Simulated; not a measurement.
TlBr: single-point calculation

TlBr (2 atoms in the cell), computed with DFT, PBEsol, plane waves, PAW, no spin polarisation.

The structure was built on a prototype by a generator. The geometry comes from this level: r2SCAN. It belongs to a series of runs on one base structure; here: crystal.symmetry.detect = False.

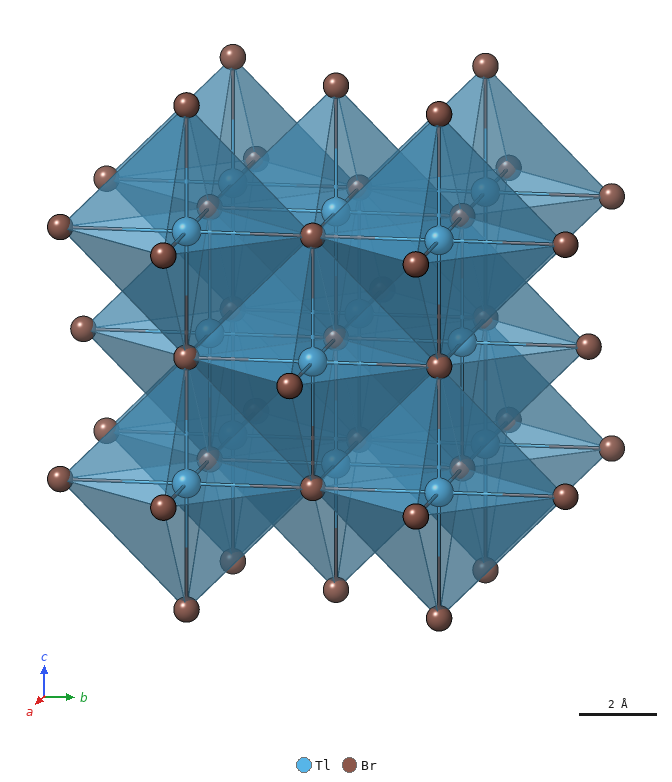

Figure 1. The input geometry (polyhedral view of the cell 4 times as large as that of the calculation, set on its symmetry axes, seen slightly off an axis; polyhedra are completed across the faces of the cell). An atom can appear more than once, as a periodic image.

The input
```yaml
crystal:
  lattice:
    - [0.0, 3.3407209326, 3.3407209326]
    - [3.3407209326, 0.0, 3.3407209326]
    - [3.3407209326, 3.3407209326, 0.0]
  atoms:
    - { symbol: Tl, position: [0.0, 0.0, 0.0] }
    - { symbol: Br, position: [0.5, 0.5, 0.5] }
  symmetry: { detect: false }
kpoints:
  mp_grid: { grid: [4, 4, 4] }
hamiltonian:
  xc: pbesol
scf:
  occupations: { method: fixed }
  n_extra_bands: 4
output:
  forces: true
  stress: true
  eigenvalues: true
```

Run as:
```bash
dft run input.yaml --threads 4 --pin off --max-ram 3686MiB --backend cpu --events-out ev --progress --plain --runs-dir out
```

The program's output
```
scf.n_extra_bands = 4 over 10 filled bands (N_el = 20.0): the run solves 14 bands
Engine: dft, aarch64-unknown-linux-gnu
Pseudopotentials: kind: paw
Pseudopotential: Tl, paw, valence charge 13, recommended cutoff 420 eV (normal), Tl.paw
Pseudopotential: Br, paw, valence charge 7, recommended cutoff 420 eV (normal), Br.paw
Functional definition: PBEsol
  exchange = pbesol_x
  correlation = pbesol_c
Crystal: 2 atoms, lattice volume = 74.568 Å³
Basis set: ecut = 420 eV, 1459 PW (Γ), exchange–correlation on 64×64×64 points (8 copies of the dense FFT grid, shifted against one another)
Bands: 14, of which v1, the nominal top of the filled ones, is band 10 counted from 1 (9 counted from 0)
Symmetry: 1 space group operations
k-points: 36 of 64 (time reversal used)
Non-local potential: Tl, projectors of the file, l = 0: 2, l = 1: 2, l = 2: 2, l = 3: 1
Non-local potential: Br, projectors of the file, l = 0: 2, l = 1: 2, l = 2: 2
PAW form: soft (Blöchl's): semilocal exchange-correlation on the pseudo side does not see the compensation charge
PAW frozen core: Tl, regenerated for the run's functional, and the local potential with it (the file was generated under x = pbe(κ = 0.804, μ = 0.2195149727645171), c = pbe(β = 0.06672455060314922))
PAW frozen core: Br, regenerated for the run's functional, and the local potential with it (the file was generated under x = pbe(κ = 0.804, μ = 0.2195149727645171), c = pbe(β = 0.06672455060314922))
PAW one-centre angular grid: Tl, 590 points (default); XC on 64 Gauss nodes
PAW one-centre angular grid: Br, 110 points (default); XC on 64 Gauss nodes
Initial density: superposition of atomic densities (neutral atoms: chi_scale 0, normalization atom), corrected by the library's trained network
Initial wavefunctions: pseudopotential atomic-orbital guess
Functional: x = pbesol(κ = 0.804, μ = 0.12345679012345678), c = pbesol(β = 0.046)
SCF iter   1: F=—  HF=-14033.686322 eV  |F-HF|=—  |Δ(HF+E_count)|=         —  Δρ=1.80e-3  dr2=3.05e-3  ethr=1.77e-3  ⟨swp⟩=5.0  Hψ=2328  notcnv=0  defer=40
preconditioner: auto → none  [insulator: Δε(μ)=2.016 eV  Ē_g=12.576 eV  n_scr=14 (ndim 8)  ℏωp=19.2 eV  f_vac=0.061  ε∞_Penn≈3.3]
SCF iter   2: F=—  HF=-14033.683656 eV  |F-HF|=—  |Δ(HF+E_count)|=   2.67e-3  Δρ=6.47e-4  dr2=5.00e-4  ethr=1.53e-5  ⟨swp⟩=2.1  Hψ=1242  notcnv=0  defer=57
SCF iter   3: F=—  HF=-14033.683780 eV  |F-HF|=—  |Δ(HF+E_count)|=   1.24e-4  Δρ=3.88e-4  dr2=1.84e-4  ethr=2.50e-6  ⟨swp⟩=2.0  Hψ=951  notcnv=0  defer=57
SCF iter   4: F=—  HF=-14033.683721 eV  |F-HF|=—  |Δ(HF+E_count)|=   5.86e-5  Δρ=9.53e-5  dr2=4.80e-6  ethr=9.18e-7  ⟨swp⟩=2.2  Hψ=668  notcnv=0  defer=32
SCF iter   5: F=—  HF=-14033.683735 eV  |F-HF|=—  |Δ(HF+E_count)|=   1.42e-5  Δρ=2.36e-5  dr2=8.95e-7  ethr=2.40e-8  ⟨swp⟩=2.1  Hψ=874  notcnv=0  defer=30
SCF iter   6: F=-14033.683736 eV  HF=-14033.683736 eV  |F-HF|=5.05e-9  |Δ(HF+E_count)|=   5.21e-7  Δρ=2.42e-6  dr2=4.89e-9  ethr=5.00e-10  ⟨swp⟩=7.0  Hψ=3141  notcnv=0
SCF 1 converged in 6 iterations: F = -14033.683736 eV  dr2 = 4.89e-9
  greatest PAW one-centre occupation: 0.967 electrons in one spin orbital (limit 2), on the Tl atom at site 0 (counted from 0), in its partial waves of l = 2
SCF converged after 6 iterations
Free energy (F): -14033.683736 eV
Harris-Foulkes:  -14033.683736 eV  (|F-HF|=5.05e-9)
Internal energy: -14033.683736 eV  (E = F + TS)
E sigma→0 (E₀):  -14033.683736 eV
Fermi energy:    3.548804 eV
--- Per-component energies (eV) ---
  E_band       = -74.943970
  E_kinetic    = 463.867146
  E_local      = -1376.120273  (includes V_loc(G=0)·N_el)
  E_nonlocal   = 390.373704
  E_hartree    = 486.916145
  E_xc         = -490.069040
  E_vxc        = -245.324807  (∫ρ·V_xc dr)
  E_paw        = -12218.016712  (= ΣΔE_a)
  E_vpaw       = -281.571607  (= ΣTr[D̂ρ^β])
  E_aug_tail   = 0.000035  (compensation charges beyond the density's cutoff)
  E_ewald      = -1290.765276
  E_core_change = 0.130535  (= ΣΔE_core)
  E_smearing   = -0.000000  (= −TS)
  E_closure    = -0.000000  (closes the sum)
  Σ components = -14033.683736   (vs F -14033.683736, Δ=0.00e0)
--- Forces (eV/Å), atoms counted from 1 ---
  atom   1  Tl    -0.00000023    -0.00001104    -0.00002006
  atom   2  Br     0.00000020    -0.00000312    -0.00000542
  max |Σ_I F_I| component: 2.55e-5 eV/Å
--- Stress (GPa, compression-positive) ---
       -0.961605       0.000000       0.000000
        0.000000      -0.961607       0.000000
        0.000000       0.000000      -0.961607
  P = ⅓ Tr σ = -0.9616 GPa (-9.616 kbar)
--- Band table (eV; the first three rows and the last of 36) ---
  k-point 0: bands = ["-10.2530", "-6.4180", "-6.4180", "-6.4180", "-6.4114", "-6.4114", "-0.6840", "1.9324", "1.9324", "1.9324", "9.6769", "9.6769", "9.6769", "11.5818"]
  k-point 1: bands = ["-10.1771", "-6.4286", "-6.4286", "-6.4179", "-6.4017", "-6.4017", "-1.2227", "2.0065", "2.0065", "2.7034", "7.1612", "8.4235", "8.4235", "11.3516"]
  k-point 2: bands = ["-10.0981", "-6.4443", "-6.4443", "-6.4191", "-6.3866", "-6.3866", "-1.6256", "2.0908", "2.0908", "3.5488", "5.5924", "7.6234", "7.6234", "12.2976"]
  k-point 35: bands = ["-10.0981", "-6.4443", "-6.4443", "-6.4191", "-6.3866", "-6.3866", "-1.6256", "2.0908", "2.0908", "3.5488", "5.5924", "7.6234", "7.6234", "12.2976"]
```

Key numbers

```csv
quantity,value
outcome,converged
space group (tolerance 0.01 Å),Fm-3m (225)
electrons treated,20
free energy,−14033.6837 eV
Fermi energy,3.549 eV
gap on the k-point mesh,2.04 eV
pressure,−0.96 GPa
largest force (length of the vector),under 0.001 eV/Å
hardware,"4 threads of Arm Neoverse V1, 112 GiB of memory available, shared host"
wall time,1.2 s (CPU time 4.3 s)
peak memory,0.35 GiB
```

Notes

Settings chosen away from the usual ones: crystal.symmetry.detect = False. Spin–orbit coupling is left out, which matters for Tl.
